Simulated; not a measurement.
# Band structure of 2H-ZrCl₂ monolayer

2H-ZrCl₂ monolayer; a = 3.377 Å in the plane. The plot shows bands computed with PBE (a plane-wave cutoff of 420 eV and 18 × 18 × 1 k-points). Zero is the top of the valence band.

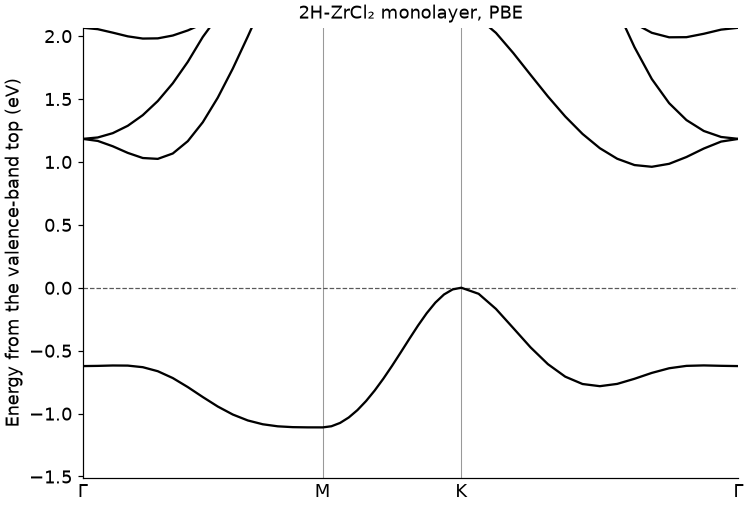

## Exercises

1. Where on the path does the valence band peak?
2. Where does the lowest empty state lie?
3. Is the gap on this path direct, and how large is it?

## Answers

1. At K.
2. Between Γ and K (about 31 % of the way from Γ).
3. Indirect, 0.96 eV; the smallest vertical gap is 1.62 eV.

PBE as a rule gives too small a gap, so the measured one is probably larger.

The run (SCF, bands and DOS, PBE-D3(BJ), ZrCl2, 3 atoms, k-mesh 18×18×1, cutoff 420 eV) took 12 s on 2 threads of Arm Neoverse V1, shared host.
